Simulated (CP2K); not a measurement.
**Core excitations of oxetane**

Wanted: line positions and strengths at the O K edge of oxetane.

Program: CP2K 2026.2. Level of theory: linear-response TDDFT with core-valence separation, all-electron GAPW. Results are calculated unless marked as measured.

## 1. Set-up

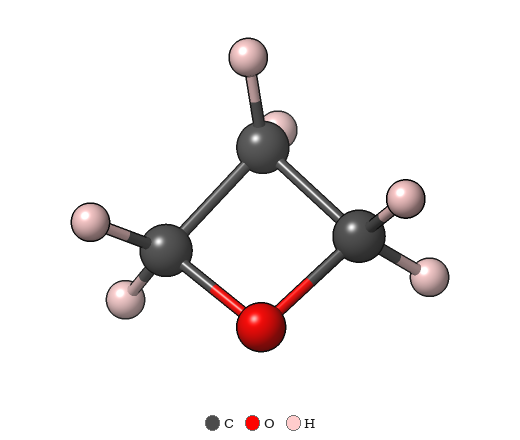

The starting structure, seen tilted (carbon dark grey, oxygen red, hydrogen pink).

Bond lengths: C1–C2 1.524 Å, C2–O3 1.446 Å, C1–C4 1.524 Å, O3–C4 1.446 Å, C1–H5 1.093 Å, C1–H6 1.093 Å, C2–H7 1.094 Å, C2–H8 1.093 Å, C4–H9 1.094 Å, C4–H10 1.094 Å. Angles: C1–C2–O3 91.9°, C1–C2–H7 115.4°, C1–C2–H8 115.3°, O3–C2–H7 111.4°, O3–C2–H8 111.6°, H7–C2–H8 110.0°, C2–C1–C4 85.1°, C2–C1–H5 114.8°, C2–C1–H6 115.0°, C4–C1–H5 114.8°, C4–C1–H6 115.0°, H5–C1–H6 110.2°, C2–O3–C4 91.0°, C1–C4–O3 91.9°.

## 2. Relaxing the start structure

The start structure is a rough guess, built from the bonding pattern.

Contents of run.inp:

```
&GLOBAL
  PROJECT mol
  RUN_TYPE GEO_OPT
  PRINT_LEVEL LOW
  PREFERRED_DIAG_LIBRARY SCALAPACK
&END GLOBAL
&MOTION
  &GEO_OPT
    OPTIMIZER BFGS
    MAX_ITER 60
    MAX_FORCE 6.0E-4
    MAX_DR 6.0E-3
    RMS_DR 3.0E-3
  &END GEO_OPT
&END MOTION
&FORCE_EVAL
  &DFT
    BASIS_SET_FILE_NAME BASIS_MOLOPT_UZH
    POTENTIAL_FILE_NAME POTENTIAL_UZH
    CHARGE 0
    &MGRID
      CUTOFF 320
      REL_CUTOFF 40
    &END MGRID
    &SCF
      EPS_SCF 1.0E-6
      MAX_SCF 60
    &END SCF
    &XC
      &XC_FUNCTIONAL PBE
      &END XC_FUNCTIONAL
    &END XC
  &END DFT
  &SUBSYS
    &CELL
      ABC 11 11 11
      PERIODIC XYZ
    &END CELL
    &TOPOLOGY
      &CENTER_COORDINATES
      &END CENTER_COORDINATES
    &END TOPOLOGY
    &COORD
      C    -0.083100    0.624700   -0.472100
      C     1.060300   -0.199200    0.109200
      O     0.144200   -1.028200    0.859800
      C    -0.989400   -0.331500    0.294800
      H    -0.119300    1.662600   -0.131900
      H    -0.178700    0.580500   -1.559600
      H     1.629600   -0.787900   -0.615600
      H     1.742300    0.345700    0.767700
      H    -1.606600    0.129600    1.070900
      H    -1.599500   -0.996300   -0.323300
    &END COORD
    &KIND C
      BASIS_SET TZV2P-MOLOPT-PBE-GTH-q4
      POTENTIAL GTH-PBE-q4
    &END KIND
    &KIND O
      BASIS_SET TZV2P-MOLOPT-PBE-GTH-q6
      POTENTIAL GTH-PBE-q6
    &END KIND
    &KIND H
      BASIS_SET TZV2P-MOLOPT-PBE-GTH-q1
      POTENTIAL GTH-PBE-q1
    &END KIND
  &END SUBSYS
&END FORCE_EVAL
```

Launch:

```sh
$ OMP_NUM_THREADS=2 cp2k.psmp -i run.inp -o run.out
```

Numbers of over 12 decimals in the logs are rounded to 6 here.

What it wrote:

```text
 [... set-up and first SCF ...]
    13 DIIS/Diag.  0.19E-05    0.7     0.00000064       -36.6107151302 -7.67E-13
  *** SCF run converged in    13 steps ***
  Electronic density on regular grids:        -23.9999999633        0.0000000367
  Core density on regular grids:               23.9999999985       -0.0000000015
  Total charge density on r-space grids:        0.0000000352
  Total charge density g-space grids:           0.0000000352
  Overlap energy of the core charge distribution:               1.7863e-06
[...]
Total charge density on r-space grids:        0.0000000891
  Total charge density g-space grids:           0.0000000891
  Overlap energy of the core charge distribution:               1.52098e-06
  Self energy of the core charge distribution:                -89.974636
  Core Hamiltonian energy:                                     27.358275
  Hartree energy:                                              36.888605
  Exchange-correlation energy:                                -10.884273
  Total energy:                                               -36.612028
 ENERGY| Total FORCE_EVAL ( QS ) energy [hartree]            -36.612028
```

Elapsed: 57 s, on 2 threads of Arm Neoverse V2, shared host; peak memory 0.76 GiB.

The optimisation converged. Bond lengths (Å): C1–C2 1.542, C1–C4 1.541, C2–O3 1.465, O3–C4 1.467, C–H 1.095 to 1.101.

## 3. O K edge, PBEh(45%), aug-cc-pVDZ

One atom of each bonding pattern is excited: O3 (bonded to 2 C).

Contents of run.inp:

```
&GLOBAL
  PROJECT mol
  RUN_TYPE ENERGY
  PRINT_LEVEL LOW
  PREFERRED_DIAG_LIBRARY SCALAPACK
&END GLOBAL
&FORCE_EVAL
  &DFT
    BASIS_SET_FILE_NAME EMSL_BASIS_SETS
    POTENTIAL_FILE_NAME POTENTIAL
    AUTO_BASIS RI_XAS MEDIUM
    CHARGE 0
    &MGRID
      CUTOFF 300
      REL_CUTOFF 50
      NGRIDS 5
    &END MGRID
    &QS
      METHOD GAPW
    &END QS
    &POISSON
      PERIODIC NONE
      PSOLVER WAVELET
    &END POISSON
    &SCF
      SCF_GUESS ATOMIC
      EPS_SCF 1.0E-07
      MAX_SCF 60
    &END SCF
    &XC
      &XC_FUNCTIONAL
        &HYB_GGA_XC_PBEH
          _BETA 0.45
        &END HYB_GGA_XC_PBEH
      &END XC_FUNCTIONAL
      &HF
        FRACTION 0.45
        &MEMORY
          MAX_MEMORY 3600
        &END MEMORY
      &END HF
    &END XC
    &XAS_TDP
      &DONOR_STATES
        DEFINE_EXCITED BY_INDEX
        ATOM_LIST 3
        STATE_TYPES 1s
        N_SEARCH 4
        LOCALIZE
      &END DONOR_STATES
      TAMM_DANCOFF T
      N_EXCITED 30
      GRID O 150 200
      &KERNEL
        RI_REGION 3
        &XC_FUNCTIONAL
          &HYB_GGA_XC_PBEH
            _BETA 0.45
          &END HYB_GGA_XC_PBEH
        &END XC_FUNCTIONAL
        &EXACT_EXCHANGE
          FRACTION 0.45
        &END EXACT_EXCHANGE
      &END KERNEL
    &END XAS_TDP
    &LOCALIZE
    &END LOCALIZE
  &END DFT
  &SUBSYS
    &CELL
      ABC 12 12 12
      PERIODIC NONE
    &END CELL
    &TOPOLOGY
      &CENTER_COORDINATES
      &END CENTER_COORDINATES
    &END TOPOLOGY
    &COORD
      C    -0.086337    0.631730   -0.479383
      C     1.074876   -0.196367    0.106225
      O     0.151147   -1.050489    0.856393
      C    -1.001513   -0.334147    0.298728
      H    -0.125849    1.674077   -0.144981
      H    -0.186497    0.601572   -1.569687
      H     1.659760   -0.780314   -0.621726
      H     1.762419    0.340014    0.778193
      H    -1.619859    0.113618    1.092030
      H    -1.628147   -0.999694   -0.315794
    &END COORD
    &KIND C
      BASIS_SET aug-cc-pVDZ
      POTENTIAL ALL
    &END KIND
    &KIND O
      BASIS_SET aug-cc-pVDZ
      POTENTIAL ALL
    &END KIND
    &KIND H
      BASIS_SET aug-cc-pVDZ
      POTENTIAL ALL
    &END KIND
  &END SUBSYS
&END FORCE_EVAL
```

What it wrote:

```text
[banner, memory and clock lines left out]
 [... set-up lines ...]
 [... banner ...]
 TOTAL NUMBERS AND MAXIMUM NUMBERS
  Total number of            - Atomic kinds:                                   3
                             - Atoms:                                         10
                             - Shell sets:                                    62
                             - Shells:                                        66
                             - Primitive Cartesian functions:                110
                             - Cartesian basis functions:                    154
                             - Spherical basis functions:                    146
  Maximum angular momentum of the orbital basis functions:                     2
 SCF PARAMETERS         Density guess:                                    ATOMIC
                        max_scf:                                              60
                        max_scf_history:                                       0
                        max_diis:                                              4
                        eps_scf:                                        1.00E-07
                        eps_scf_history:                                0.00E+00
                        eps_diis:                                       1.00E-01
                        eps_eigval:                                     1.00E-05
                        level_shift [a.u.]:                             0.000000
                        Mixing method:                           DIRECT_P_MIXING
                        No outer SCF
 Extrapolation method: initial_guess
 Number of electrons:                                                         32
 Number of occupied orbitals:                                                 16
 Number of molecular orbitals:                                                16
 Number of orbital functions:                                                146
 Number of independent orbital functions:                                    146
 SCF WAVEFUNCTION OPTIMIZATION
  Step     Update method      Time    Convergence         Total energy    Change
     1 P_Mix/Diag. 0.40E+00    6.6     0.37401478      -193.9161901587 -1.94E+02
     2 P_Mix/Diag. 0.40E+00    1.7     0.23527182      -193.3589509857  5.57E-01
     3 P_Mix/Diag. 0.40E+00    1.7     0.15224749      -193.1252204878  2.34E-01
     4 P_Mix/Diag. 0.40E+00    1.7     0.09731284      -193.0230453712  1.02E-01
     5 DIIS/Diag.  0.62E-02    1.7     0.06836697      -192.9758255525  4.72E-02
     6 DIIS/Diag.  0.30E-02    1.7     0.00756376      -192.9256577454  5.02E-02
     7 DIIS/Diag.  0.12E-01    1.7     0.01033132      -192.9254770299  1.81E-04
     8 DIIS/Diag.  0.23E-03    1.7     0.00022461      -192.9256698061 -1.93E-04
     9 DIIS/Diag.  0.17E-03    1.7     0.00017997      -192.9256698403 -3.42E-08
    10 DIIS/Diag.  0.16E-04    1.7     0.00000877      -192.9256699086 -6.84E-08
    11 DIIS/Diag.  0.50E-05    1.7     0.00000305      -192.9256699090 -3.30E-10
    12 DIIS/Diag.  0.35E-05    1.7     0.00000161      -192.9256699090 -3.00E-11
    13 DIIS/Diag.  0.22E-05    1.7     0.00000078      -192.9256699090 -3.78E-12
    14 DIIS/Diag.  0.19E-06    1.7     0.00000008      -192.9256699090 -1.96E-12
  *** SCF run converged in    14 steps ***
  Electronic density on regular grids:        -24.5251304681        7.4748695319
  Core density on regular grids:               32.0000000000       -0.0000000000
  Hard and soft densities (Lebedev):         -156.1498523157     -148.6749825525
  Total Rho_soft + Rho1_hard - Rho1_soft      -32.0000002313
  Total charge density (r-space):              -0.0000002313
  Total Rho_soft + Rho0_soft (g-space):        -0.0000002905
  Overlap energy of the core charge distribution:               4.24453e-06
  Self energy of the core charge distribution:               -168.711204
  Core Hamiltonian energy:                                    -25.548082
  Hartree energy:                                              60.214197
  Exchange-correlation energy:                                 -6.624033
  Hartree-Fock Exchange energy:                               -11.646977
  GAPW| Exc from hard and soft atomic rho1:                    -8.613809
  GAPW| local Eh = 1 center integrals:                        -31.995766
  Total energy:                                              -192.925670
  !===========================================================================!
  !                              XAS TDP                                      !
  !    Starting TDDFPT driven X-rays absorption spectroscopy calculations     !
  !===========================================================================!
  # Create and initialize the XAS_TDP environment
 LOCALIZE| The spread relative to a set of orbitals is computed
 LOCALIZE| Orbitals to be localized: Those with index between          1 and        4
 LOCALIZE| Spread defined by the Berry phase operator
 LOCALIZE| Optimal unitary transformation generated by Jacobi algorithm
  XAS_TDP| Reference calculation: Restricted Closed-Shell Kohn-Sham
  XAS_TDP| Tamm-Dancoff Approximation (TDA): On
  XAS_TDP| Transition Dipole Representation: VELOCITY
  XAS_TDP| EPS_PGF_XAS: 1.0E-05 (= EPS_PGF_ORB)
  XAS_TDP| EPS_FILTER: 1.0E-10
  XAS_TDP| Radial Grid(s) Info: Kind,  na,  nr
                                   O, 150, 200
  XAS_TDP| RI Region's Radius:  3.00 Ang
  XAS_TDP| XC Kernel Functional(s) used for the kernel:
 [... set-up lines ...]
  XAS_TDP| Exact Exchange Kernel: Yes
  EXACT_EXCHANGE| Scale: 0.450
  EXACT_EXCHANGE| Potential : Coulomb
  EXACT_EXCHANGE| EPS_SCREENING: 1.0E-08
  XAS_TDP| Overlap matrix occupation:  1.00
  # Localizing core orbitals for better identification
    Spread Functional     sum_in -w_i ln(|z_in|^2)    sum_in w_i(1-|z_in|^2)
                          sum_in w_i(1-|z_in|^2)/n
    Initial Spread (Berry) :                 0.3527092881        0.3522909484
                                             0.0880727371
    Localization by iterative Jacobi rotation
    Localization  for spin   1 converged in      2 iterations
    Spread Functional     sum_in -w_i ln(|z_in|^2)    sum_in w_i(1-|z_in|^2)
                          sum_in w_i(1-|z_in|^2)/n
    Total Spread (Berry) :                   0.3486178280        0.3482100387
                                             0.0870525097
  # Diagonalize localized MOs wrt the KS matrix in the subspace of each excited
    atom for better donor state identification.
  # Assign the relevant subset of the    4  lowest energy MOs to excited atoms
                    Associated    Associated        Distance to   MO spread (Ang^2)
  Spin  MO index    atom index     atom kind    MO center (Ang)   -w_i ln(|z_ij|^2)
     1         1             3             O          1.210E-04           1.497E-02
  # Integrating the xc kernel on the atomic grids ...
      Excited atom, natoms in RI_REGION:
                 3                   10
  # Computing the RI 3-center Coulomb integrals ...
  # Computing the RI 3-center Exchange integrals for batch    1(/   1) of 1 atoms of kind: O
  # Start of calculations for donor state of type 1s for atom   3 of kind O
    The following localized MO(s) have been associated with the donor state(s)
    based on the overlap with the components of a minimal STO basis:
                                             Spin   MO index     overlap(sum)
                                                1          1          0.99708
    The next best overlap for spin 1 is 0.00000 for MO with index    1
    Mulliken population analysis retricted to the associated MO(s) yields:
                                                  Spin  MO index     charge
                                                     1         1      0.997
    Calculations done:
    First singlet XAS excitation energy (eV):                530.543122
  !===========================================================================!
  !     End of TDDFPT driven X-rays absorption spectroscopy calculations      !
  !===========================================================================!
 ENERGY| Total FORCE_EVAL ( QS ) energy [hartree]           -192.925670
```

Run time: 34 s. Hardware: 2 threads; peak memory 1.4 GiB; 58 s of CPU time.

146 basis functions. The leading line of an atom is its first one with 35 % of the strongest within 2.5 eV of its lowest line over the strength cut. The first lines with a strength over 0.0015, states within 0.01 eV together:

```
              atom  energy (eV)  states  strength, one atom
O3 (bonded to 2 C)       530.54       1              0.0144
                         530.99       1              0.0358
                         532.29       1              0.0059
                         532.44       1              0.0125
                         533.64       1              0.0017
                         533.70       1              0.0080
                         534.37       1              0.0077
```

On this uncorrected scale the thresholds (GW2X ionisation energy less its shift, from the run below) lie at O3 532.9 eV; lines above them are discretised continuum.

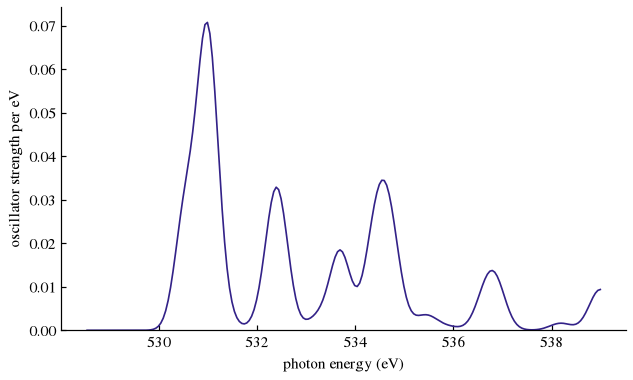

The O K spectrum of all atoms, Gaussian full width 0.5 eV.

## 4. GW2X correction, O K edge

Changed: GW2X switched on. The orbitals of the earlier run with this functional and basis are copied in, so most of the SCF is skipped.

run.inp, as its differences from that of step 3:

```diff
@@ -25,3 +25,3 @@
     &SCF
-      SCF_GUESS ATOMIC
+      SCF_GUESS RESTART
       EPS_SCF 1.0E-07
@@ -64,2 +64,4 @@
       &END KERNEL
+      &GW2X
+      &END GW2X
     &END XAS_TDP
```

What it wrote:

```text
 [... SCF ...]
 Total energy:                                              -192.925670
 [...]
  # Start of calculations for donor state of type 1s for atom   3 of kind O
    The following localized MO(s) have been associated with the donor state(s)
    based on the overlap with the components of a minimal STO basis:
                                             Spin   MO index     overlap(sum)
                                                1          1          0.99708
    The next best overlap for spin 1 is 0.00000 for MO with index    1
    Mulliken population analysis retricted to the associated MO(s) yields:
                                                  Spin  MO index     charge
                                                     1         1      0.997
    - GW2X correction for donor MO with spin  1 and MO index    1:
                             iteration                convergence (eV)
                                     1                       17.242560
                                     2                        4.446038
                                     3                        0.108222
                                     4                        0.000054
      Final GW2X shift for this donor MO (eV):   4.714419
    Calculations done:
    First singlet XAS excitation energy (eV):                535.257545
    Ionization potentials for XPS (GW2X):                    537.576452
  !===========================================================================!
  !     End of TDDFPT driven X-rays absorption spectroscopy calculations      !
  !===========================================================================!
 ENERGY| Total FORCE_EVAL ( QS ) energy [hartree]           -191.923022
```

Run time: 14 s. Hardware: 2 threads; peak memory 1.4 GiB; 24 s of CPU time.

The closing ENERGY line (-191.923 Ha) differs from the SCF total energy (-192.926 Ha); it is printed after the GW2X step and isn't used here.

Against PBEh(45%) in aug-cc-pVDZ, the leading line moves by +4.72 eV, to 535.26 eV.

```
atom  GW2X shift (eV)  core ionisation energy (eV)  leading line (eV)  term value (eV)
  O3             4.71                       537.58             535.26             2.32
```

(Part 1 of 2 ends here.)

[Banner, clock and machine lines of the logs are left out without a mark of their own.]

[Logs are printed without paths, hosts, clocks, repeated set-up lines and the standing remarks that a program may print on its own settings, such as how far it seeks lower states.]

[Hosts, paths, dates, database ids (printed as entryN), source tags and the programs' standing remarks are cut or masked in the printed files.]
